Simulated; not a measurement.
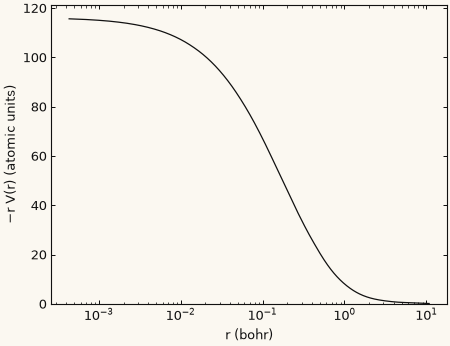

System: the neutral livermorium atom, configuration [Rn] 5f14 6d10 7s2 7p4 (high spin). Level of theory: scalar-relativistic Kohn-Sham, exchange-only PBE, spin-polarised, spherical densities, point nucleus. Computed with the in-house radial solver.

The plot shows the screened charge −r V(r) of the Kohn-Sham potential of spin up.

**Read the plot.**

Close to the nucleus it reaches 116, near the nuclear charge 116. It falls through 58, midway between the nuclear and the ionic charge, at r = 0.14 bohr, and stands at 0.14 at the end of the plot (r = 11 bohr); the net charge is 0. The exact potential would level off one unit above the net charge.

The run behind this took 0.44 s of wall time on one thread (processor not recorded).
